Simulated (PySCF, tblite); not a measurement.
# C7H12OPS+: geometry, infrared bands and NMR shifts

What infrared bands and NMR shifts should C7H12OPS+ (`CSC[P@@H+](C)c1ccco1`) show?

Programs: tblite 0.8.0 and PySCF 2.14.0, with density-fitted response routines of our own. Each step states its level of theory. These are calculated values for one molecule in the gas phase, unless marked as measured. Atoms are numbered from 0 throughout.

### Step 1. Starting geometry

22 atoms, charge 1, multiplicity 1; geometry from: force field or distance geometry start.

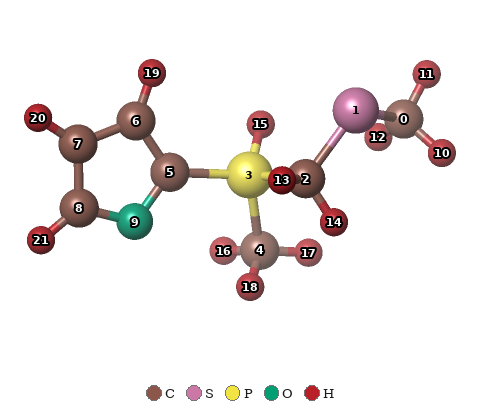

As it starts; carbon brown, sulfur pink, phosphorus yellow, oxygen teal, hydrogen red, atoms numbered; sticks join atoms by distance.

### Step 2. Optimising the geometry with GFN2-xTB

What the job is given:

```
{"job": {"kind": "relax", "xc": "GFN2-xTB", "basis": "xTB"}, "charge": 1, "multiplicity": 1}
C      3.661400     0.205900    -0.377100
S      2.551400     1.333100     0.483900
C      1.212800     0.367000     1.219500
P      0.200200    -0.285300    -0.156700
C      0.196300    -2.114400     0.103200
C     -1.500700     0.287500    -0.040400
C     -2.034800     1.470300    -0.487800
C     -3.372600     1.426400    -0.146400
C     -3.591500     0.220100     0.480900
O     -2.448700    -0.395400     0.516700
H      4.288000    -0.302300     0.388000
H      4.349700     0.767800    -1.027400
H      3.150100    -0.576200    -0.960100
H      0.614700     0.977600     1.920600
H      1.628000    -0.474800     1.808200
H      0.730800     0.053200    -1.375300
H     -0.475000    -2.525700    -0.670300
H      1.237200    -2.475200     0.045700
H     -0.231700    -2.252600     1.119500
H     -1.506800     2.262100    -0.984700
H     -4.131600     2.178100    -0.334600
H     -4.537500    -0.127800     0.870500
```

The run is started by

```sh
$ OMP_NUM_THREADS=1 python probes_run.py task.json out
```

This one command runs all jobs of the session in turn.

Output:

```text
step      E/eV     max force
  0    -829.13162    4.487
  1    -829.47667    0.775
  2    -829.53130    0.525
  3    -829.58135    0.465
  4    -829.60677    0.342
  5    -829.63389    0.282
  6    -829.64867    0.294
  7    -829.66124    0.307
  8    -829.67033    0.218
  9    -829.67835    0.184
 10    -829.68411    0.156
 11    -829.68781    0.144
 12    -829.69087    0.117
 13    -829.69452    0.155
 14    -829.69864    0.197
 15    -829.70253    0.194
 16    -829.70575    0.136
 17    -829.70871    0.130
 18    -829.71174    0.105
 19    -829.71436    0.129
 20    -829.71633    0.107
 21    -829.71806    0.136
 22    -829.71990    0.125
 23    -829.72177    0.090
 24    -829.72323    0.086
 25    -829.72417    0.069
 26    -829.72491    0.075
 27    -829.72571    0.065
 28    -829.72648    0.066
 29    -829.72704    0.045
 30    -829.72741    0.035
 31    -829.72771    0.043
 32    -829.72801    0.049
 33    -829.72830    0.041
 34    -829.72853    0.029
 35    -829.72868    0.028
 36    -829.72881    0.031
 37    -829.72896    0.029
 38    -829.72912    0.033
 39    -829.72929    0.031
 40    -829.72944    0.028
 41    -829.72959    0.027
 42    -829.72976    0.035
 43    -829.72999    0.040
 44    -829.73025    0.040
 45    -829.73050    0.036
 46    -829.73076    0.036
 47    -829.73111    0.051
 48    -829.73162    0.056
 49    -829.73220    0.053
 50    -829.73269    0.039
 51    -829.73299    0.031
 52    -829.73320    0.040
 53    -829.73339    0.032
 54    -829.73355    0.024
 55    -829.73367    0.024
 56    -829.73379    0.023
 57    -829.73393    0.026
 58    -829.73405    0.023
 59    -829.73416    0.023
 60    -829.73425    0.022
 61    -829.73435    0.025
 62    -829.73447    0.025
 63    -829.73461    0.024
 64    -829.73476    0.029
 65    -829.73492    0.030
 66    -829.73508    0.031
 67    -829.73522    0.025
 68    -829.73534    0.024
 69    -829.73545    0.025
 70    -829.73558    0.023
 71    -829.73572    0.028
 72    -829.73586    0.032
 73    -829.73601    0.036
 74    -829.73620    0.034
 75    -829.73643    0.032
 76    -829.73669    0.039
 77    -829.73695    0.052
 78    -829.73724    0.053
 79    -829.73757    0.043
 80    -829.73796    0.042
 81    -829.73834    0.036
 82    -829.73866    0.045
 83    -829.73899    0.047
 84    -829.73940    0.049
 85    -829.73983    0.065
 86    -829.74059    0.058
 87    -829.74153    0.054
 88    -829.74266    0.071
 89    -829.74342    0.065
 90    -829.74439    0.163
 91    -829.74536    0.109
 92    -829.74724    0.133
 93    -829.74884    0.137
 94    -829.75073    0.097
 95    -829.75322    0.093
 96    -829.75738    0.122
 97    -829.76153    0.186
 98    -829.75803    0.369
 99    -829.76901    0.176
100    -829.77220    0.144
101    -829.77642    0.201
102    -829.77798    0.112
103    -829.77910    0.060
104    -829.78044    0.056
105    -829.78195    0.074
106    -829.78302    0.066
107    -829.78420    0.061
108    -829.78513    0.066
109    -829.78592    0.077
110    -829.78683    0.081
111    -829.78817    0.064
112    -829.78943    0.068
113    -829.79024    0.059
114    -829.79085    0.050
115    -829.79155    0.052
116    -829.79246    0.053
117    -829.79350    0.064
118    -829.79447    0.057
119    -829.79536    0.069
120    -829.79616    0.061
121    -829.79688    0.055
122    -829.79739    0.044
123    -829.79782    0.037
124    -829.79821    0.036
125    -829.79864    0.045
126    -829.79913    0.049
127    -829.79961    0.037
128    -829.80002    0.042
129    -829.80037    0.042
130    -829.80072    0.040
131    -829.80107    0.038
132    -829.80134    0.041
133    -829.80151    0.026
134    -829.80165    0.029
135    -829.80184    0.028
136    -829.80213    0.038
137    -829.80246    0.043
138    -829.80280    0.040
139    -829.80308    0.032
140    -829.80332    0.032
141    -829.80355    0.036
142    -829.80381    0.040
143    -829.80412    0.037
144    -829.80454    0.041
145    -829.80507    0.071
146    -829.80573    0.076
147    -829.80639    0.076
148    -829.80700    0.062
149    -829.80760    0.071
150    -829.80832    0.058
151    -829.80904    0.056
152    -829.80967    0.042
153    -829.81000    0.035
154    -829.81032    0.042
155    -829.81056    0.039
156    -829.81078    0.020
157    -829.81088    0.018
158    -829.81094    0.017
159    -829.81100    0.017
160    -829.81108    0.019
161    -829.81116    0.018
162    -829.81123    0.020
163    -829.81132    0.021
164    -829.81144    0.024
165    -829.81159    0.023
166    -829.81173    0.023
167    -829.81184    0.021
168    -829.81196    0.019
169    -829.81208    0.023
170    -829.81221    0.018
171    -829.81230    0.018
172    -829.81236    0.016
173    -829.81241    0.011
174    -829.81245    0.015
175    -829.81247    0.009
```

Along the way: (not every step is listed)

```csv
step,energy from step 0 (eV),largest force (eV/Å)
0,0.0000,4.4872
1,-0.3451,0.7753
2,-0.3997,0.5250
3,-0.4497,0.4647
4,-0.4751,0.3423
5,-0.5023,0.2822
6,-0.5171,0.2943
7,-0.5296,0.3072
8,-0.5387,0.2179
24,-0.5916,0.0864
40,-0.5978,0.0276
56,-0.6022,0.0233
72,-0.6042,0.0323
88,-0.6110,0.0715
104,-0.6488,0.0561
120,-0.6645,0.0612
136,-0.6705,0.0382
152,-0.6780,0.0420
168,-0.6803,0.0191
170,-0.6806,0.0184
171,-0.6807,0.0179
172,-0.6807,0.0157
173,-0.6808,0.0108
174,-0.6808,0.0150
175,-0.6808,0.0095
```

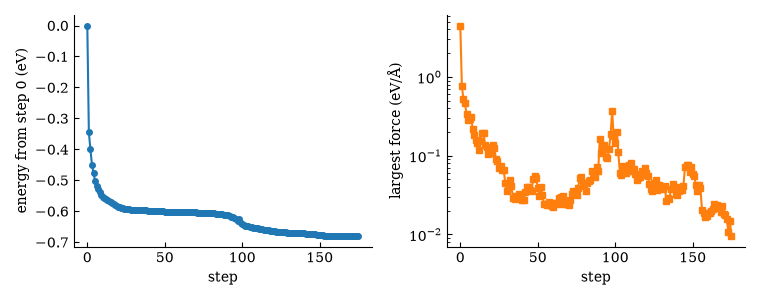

Energy and force, step by step.

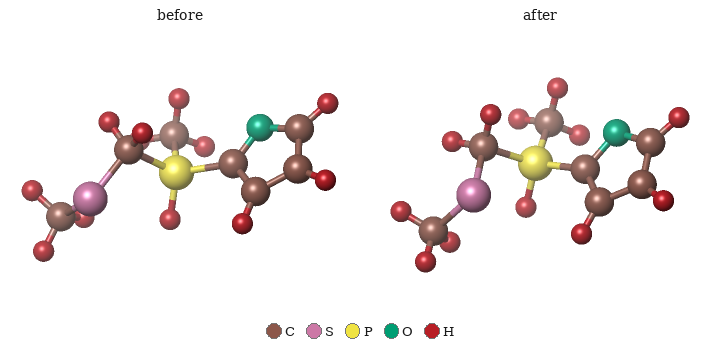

Before and after, at one scale.

Close pairs (by a distance rule), those that changed most:

```csv
bond,before (Å),after (Å),change (Å)
C5–O9,1.294,1.358,+0.064
P3–C4,1.847,1.803,-0.044
C8–O9,1.299,1.333,+0.034
S1–C2,1.807,1.838,+0.031
P3–C5,1.799,1.770,-0.028
C6–C7,1.381,1.408,+0.026
C0–H10,1.112,1.086,-0.026
C4–H18,1.111,1.092,-0.020
```

The end geometry stands in the next job.

### Step 3. Vibrational analysis with GFN2-xTB

What the job is given:

```
{"job": {"kind": "ir", "xc": "GFN2-xTB", "basis": "xTB"}, "charge": 1, "multiplicity": 1}
C      3.289158     1.071152    -0.380111
S      1.826344     1.484885     0.606464
C      1.374223    -0.197349     1.192672
P      0.188412    -0.851156    -0.028572
C     -0.292808    -2.561161     0.281054
C     -1.254455     0.172788    -0.090711
C     -1.532524     1.421109    -0.594018
C     -2.878685     1.669373    -0.265194
C     -3.318269     0.565652     0.410226
O     -2.350550    -0.343641     0.523505
H      4.059443     0.657324     0.263566
H      3.636338     2.007840    -0.804603
H      3.032725     0.381017    -1.180200
H      0.887307    -0.098713     2.165775
H      2.264232    -0.820372     1.286724
H      0.817749    -0.766605    -1.253047
H     -0.963879    -2.906286    -0.506043
H      0.593486    -3.195535     0.311372
H     -0.812081    -2.613356     1.240061
H     -0.860281     2.065978    -1.122448
H     -3.443614     2.547359    -0.500020
H     -4.272682     0.329080     0.839561
```

Output:

```text
mode    cm-1     km/mol
  1       6.1      0.85
  2      40.0      0.93
  3      64.7      4.04
  4      89.0      1.89
  5     116.5      2.12
  6     134.6      1.32
  7     152.9      0.08
  8     165.0      0.83
  9     199.8      0.21
 10     247.7      6.47
 11     290.1     11.96
 12     308.0      5.57
 13     466.8     13.58
 14     573.6      1.00
 15     595.0      3.45
 16     663.8      6.50
 17     689.9      6.18
 18     715.2     14.70
 19     732.4      7.96
 20     758.5     23.56
 21     795.9     27.29
 22     803.2     60.93
 23     834.7      7.42
 24     840.6     13.42
 25     854.5      1.17
 26     862.9      3.95
 27     871.6     93.33
 28     912.0     53.78
 29     924.9     16.88
 30     943.0     14.68
 31     950.6     51.14
 32    1019.8     12.33
 33    1032.2     54.04
 34    1082.2     18.05
 35    1104.7      1.33
 36    1110.1     11.34
 37    1188.5     60.18
 38    1209.8     10.34
 39    1308.4     36.50
 40    1321.8      0.74
 41    1349.8      8.05
 42    1367.1     20.30
 43    1377.7     14.49
 44    1381.8      6.14
 45    1407.4     60.43
 46    1428.0      8.33
 47    1440.0     16.44
 48    1533.9     13.90
 49    2407.3     66.46
 50    2952.7      6.94
 51    2963.7      2.14
 52    2981.4     12.64
 53    2992.5      8.75
 54    2997.1      1.54
 55    3012.0      9.94
 56    3039.5      1.52
 57    3065.2      3.33
 58    3166.8      6.01
 59    3183.8      0.16
 60    3200.7      2.51
```

Which atoms move in the most intense modes:

```csv
cm⁻¹,km/mol,atoms
803,60.9,"C4 38 %, P3 34 %, H18 15 %"
872,93.3,"H17 23 %, H16 14 %, C4 11 %"
912,53.8,"H15 14 %, O9 13 %, C6 10 %"
951,51.1,"H10 30 %, H11 20 %, C0 11 %"
1032,54.0,"H19 52 %, H20 26 %"
1188,60.2,"C5 33 %, O9 17 %, C8 12 %, H21 11 %"
1407,60.4,"C5 34 %, C8 26 %, C7 15 %, C6 13 %"
2407,66.5,H15 97 %
```

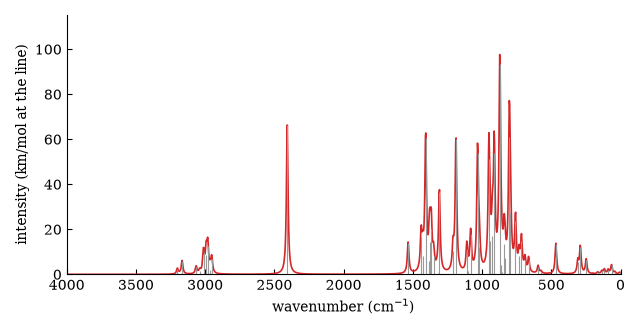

The infrared spectrum from these modes, unscaled. Lines are broadened to a width of 14 cm⁻¹ (Lorentzian).

### Step 4. NMR shieldings: PBE0/pcSseg-1

The job, as its differences from that of step 3:

```diff
@@ -1,2 +1,2 @@
-{"job": {"kind": "ir", "xc": "GFN2-xTB", "basis": "xTB"}, "charge": 1, "multiplicity": 1}
+{"job": {"kind": "nmr", "xc": "PBE0", "basis": "pcSseg-1"}, "charge": 1, "multiplicity": 1}
 C      3.289158     1.071152    -0.380111
```

Level: GIAO PBE0/pcSseg-1 NMR shielding, non-relativistic, gas phase.

Output:

```text
coarse grid: 19376 points
cycle   1  E = -1087.5728924292  dE =  1.876e+00  |g| = 5.451e-01  |ddm| = 4.365e+00
cycle   2  E = -1087.5303769756  dE =  4.252e-02  |g| = 6.963e-01  |ddm| = 1.387e+00
cycle   3  E = -1087.6442044558  dE = -1.138e-01  |g| = 9.978e-02  |ddm| = 8.063e-01
cycle   4  E = -1087.6460620373  dE = -1.858e-03  |g| = 5.154e-02  |ddm| = 1.279e-01
cycle   5  E = -1087.6466698012  dE = -6.078e-04  |g| = 1.322e-02  |ddm| = 5.013e-02
cycle   6  E = -1087.6467007829  dE = -3.098e-05  |g| = 5.304e-03  |ddm| = 1.272e-02
cycle   7  E = -1087.6467059885  dE = -5.206e-06  |g| = 1.420e-03  |ddm| = 4.674e-03
final grid: 177800 points
cycle   8  E = -1087.7201272158  dE = -3.091e-05  |g| = 1.494e-02  |ddm| = 3.810e-02
cycle   9  E = -1087.7200609022  dE =  6.631e-05  |g| = 2.363e-02  |ddm| = 2.641e-02
cycle  10  E = -1087.7201716834  dE = -1.108e-04  |g| = 3.484e-03  |ddm| = 1.730e-02
cycle  11  E = -1087.7201744451  dE = -2.762e-06  |g| = 2.837e-04  |ddm| = 3.120e-03
cycle  12  E = -1087.7201744596  dE = -1.448e-08  |g| = 1.757e-04  |ddm| = 5.783e-04
cycle  13  E = -1087.7201744674  dE = -7.840e-09  |g| = 3.902e-05  |ddm| = 2.195e-04
cycle  14  E = -1087.7201744678  dE = -3.345e-10  |g| = 1.800e-05  |ddm| = 6.280e-05
converged SCF energy = -1087.7201744678

GIAO shielding tensors (ppm)
atom      isotropic    diamagn.    paramagn.     s11        s22        s33       span
  0 C      165.606     252.871     -87.264    142.863    166.434    187.522     44.660
  1 S      559.673    1058.839    -499.166    409.329    490.871    778.818    369.489
  2 C      151.915     259.757    -107.841    135.883    152.476    167.386     31.504
  3 P      359.151     970.070    -610.920    321.222    349.207    407.023     85.801
  4 C      180.195     254.713     -74.518    168.504    179.780    192.301     23.797
  5 C       59.987     264.664    -204.677     -1.826     76.911    104.876    106.702
  6 C       43.821     252.757    -208.937    -53.010     27.501    156.970    209.980
  7 C       63.344     259.040    -195.697    -18.601     48.564    160.067    178.668
  8 C       23.675     250.718    -227.043    -57.700     20.490    108.235    165.934
  9 O       28.775     398.966    -370.190   -117.538    -51.992    255.855    373.393
 10 H       29.057      28.352       0.705     23.767     26.351     37.052     13.285
 11 H       29.166      28.468       0.698     23.713     25.492     38.294     14.580
 12 H       29.500      31.834      -2.334     23.880     29.033     35.588     11.708
 13 H       28.443      32.143      -3.700     22.876     27.532     34.920     12.044
 14 H       29.011      32.390      -3.378     23.113     28.640     35.281     12.168
 15 H       25.589      31.497      -5.907     22.101     23.727     30.939      8.838
 16 H       29.306      28.504       0.802     24.412     26.325     37.180     12.768
 17 H       29.552      28.206       1.346     24.104     27.349     37.202     13.098
 18 H       28.877      29.457      -0.580     24.117     26.930     35.583     11.466
 19 H       23.318      32.702      -9.383     20.249     22.165     27.541      7.292
 20 H       24.247      30.113      -5.866     21.587     24.816     26.338      4.752
 21 H       23.325      27.846      -4.522     19.892     24.157     25.925      6.032
```

Wall time 93 s (1 thread of Arm Neoverse N1, shared host); peak memory 1.1 GiB.

Shifts follow as δ = σ(reference) − σ, with reference shieldings (ppm) from runs at the same level and on the same kind of geometry: 1H TMS 31.72, 13C TMS 186.9, 17O H2O 336.1, 31P H3PO4 318.4, 33S CS2 504. The references are single molecules in the gas phase, so shifts against H2O, NH3 or PH3 are not on the usual liquid scales. Atoms listed in one row are averaged.

```csv
atoms,environment,σ (ppm),δ (ppm)
C8,aromatic CH next to the ring oxygen,23.7,163.3
C6,aromatic CH,43.8,143.1
C5,substituted aromatic carbon next to the ring oxygen,60.0,126.9
C7,aromatic CH,63.3,123.6
C2,sp3 CH2 bonded to P and S,151.9,35.0
C0,methyl carbon bonded to S,165.6,21.3
C4,methyl carbon bonded to P,180.2,6.7
H19,hydrogen on an aromatic CH,23.32,8.40
H21,hydrogen on an aromatic CH next to the ring oxygen,23.32,8.39
H20,hydrogen on an aromatic CH,24.25,7.47
H15,hydrogen on a phosphorus bonded to 3 C,25.59,6.13
H13,hydrogen on an sp3 CH2 bonded to P and S,28.44,3.27
H14,hydrogen on an sp3 CH2 bonded to P and S,29.01,2.71
"H10, H11, H12",hydrogen on a methyl carbon bonded to S,29.24,2.48
"H16, H17, H18",hydrogen on a methyl carbon bonded to P,29.24,2.47
S1,sulfide sulfur,560,-56
P3,"phosphorus bonded to 3 C, H",359.2,-40.8
O9,aromatic ring oxygen,28.8,307.3
```

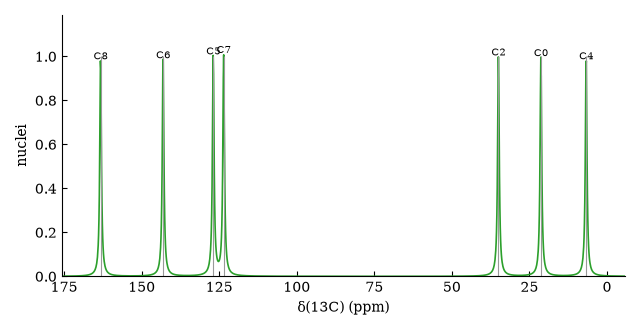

13C lines at the computed shifts, without couplings. Lines are broadened to a width of 0.63 ppm (Lorentzian).

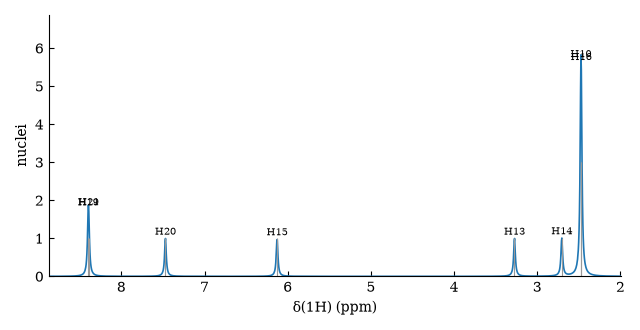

1H lines at the computed shifts, without couplings. Lines are broadened to a width of 0.02 ppm (Lorentzian).

The run also stored atomic charges by several schemes (e):

```csv
atoms,Mulliken,IAO,Hirshfeld,ESP fit
C0,-0.39,-0.51,-0.11,-0.55
S1,0.02,0.14,0.08,-0.02
C2,-0.49,-0.57,-0.10,-0.41
P3,0.59,1.09,0.45,0.69
C4,-0.46,-0.64,-0.12,-0.64
C5,-0.07,-0.14,-0.01,-0.07
C6,-0.05,-0.15,-0.04,-0.18
C7,-0.13,-0.20,-0.05,-0.11
C8,0.21,0.06,0.06,-0.06
O9,-0.37,-0.22,-0.04,-0.07
```

IAO charges:

C0 -0.51; S1 0.14; C2 -0.57; P3 1.09; C4 -0.64; C5 -0.14; C6 -0.15; C7 -0.20; C8 0.06; O9 -0.22; H10 0.17; H11 0.20; H12 0.15; H13 0.21; H14 0.19; H15 0.02; H16 0.21; H17 0.20; H18 0.20; H19 0.20; H20 0.20; H21 0.20

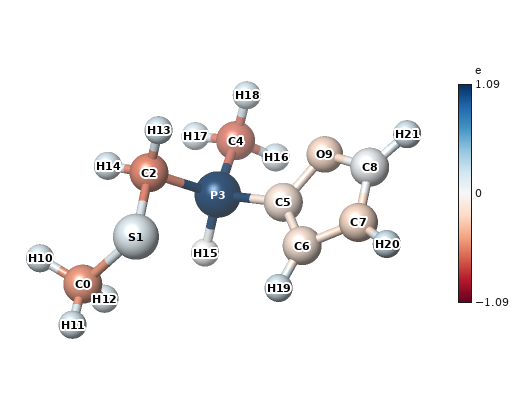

IAO charges, as colours on the atoms.

Mayer bond orders: C0–S1 0.98, S1–C2 0.98, C2–P3 0.96, P3–C4 1.06, P3–C5 0.97, C5–C6 1.48, C6–C7 1.32, C7–C8 1.56, C8–O9 1.11, O9–C5 1.01.

Ring of atoms C5, C6, C7, C8, O9: NICS(0) -12.0, NICS(1) -10.8, NICS(1)zz -27.0 ppm.

### Step 5. Results

| quantity | value |
| --- | --- |
| strongest single infrared mode (GFN2-xTB) | 872 cm⁻¹, 93 km/mol |
| zero-point energy (GFN2-xTB) | 106.1 kcal/mol |
| 13C shifts against TMS (PBE0/pcSseg-1) | 163.3, 143.1, 126.9, 123.6, 35.0, 21.3, 6.7 ppm |
| 1H shifts against TMS (PBE0/pcSseg-1) | 8.40, 8.39, 7.47, 6.13, 3.27, 2.71, 2.48, 2.47 ppm |
| 33S shifts against CS2 (PBE0/pcSseg-1) | -56 ppm |
| 31P shifts against H3PO4 (PBE0/pcSseg-1) | -40.8 ppm |
| 17O shifts against H2O (PBE0/pcSseg-1) | 307.3 ppm |

In words: Over 175 steps the energy fell by 0.681 eV; of the bonded pairs, C5–O9 changed most, 1.294 to 1.358 Å. All 60 modes are real, so the xTB geometry is a minimum. The strongest single mode, at 872 cm⁻¹, has its largest shares on H17, H16 and C4 (the list is cut at 3 atoms). Unscaled tight-binding wavenumbers are off by several per cent, some by more. Its intensities can rank the bands wrongly. NICS(1)zz of -27 ppm above the planar ring from C5 marks a diatropic (aromatic) ring current.
